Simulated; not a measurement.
# Band structure of P

A single layer of P with a rectangular cell, 2.1 Å from its lowest to its highest nuclei, a = 4.612 Å and b = 3.309 Å in the plane. The bands below were computed with PBE (a plane-wave cutoff of 420 eV and 6 × 8 × 1 k-points). Dots are the computed points. Zero is the top of the valence band.

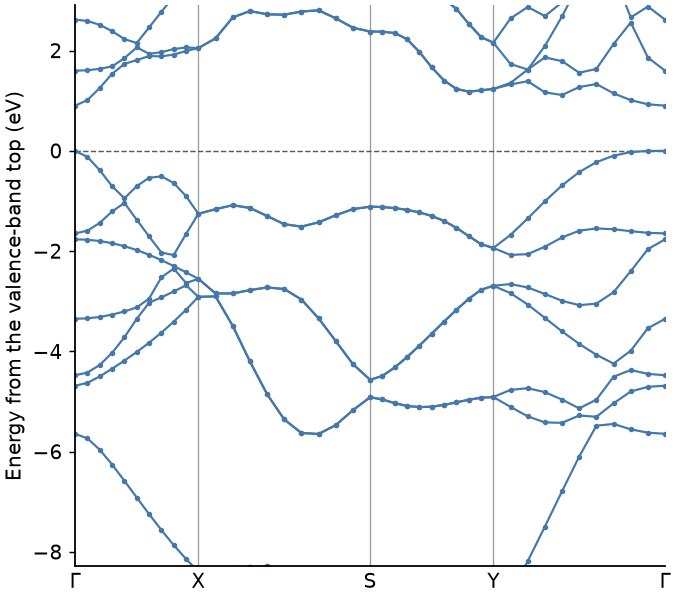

Both band edges lie at Γ on this path. The smallest gap on the path, 0.90 eV, is a vertical one to within 0.01 eV. PBE as a rule gives too small a gap, so the measured one is probably larger.

Cost of the run (SCF and bands, PBE, P, 4 atoms, k-mesh 6×8×1, cutoff 420 eV): 16 s of wall time on 1 × NVIDIA H100 80GB HBM3 (shared by up to 6 runs) with 2 threads of AMD EPYC 7R13 (Zen 3), shared host.
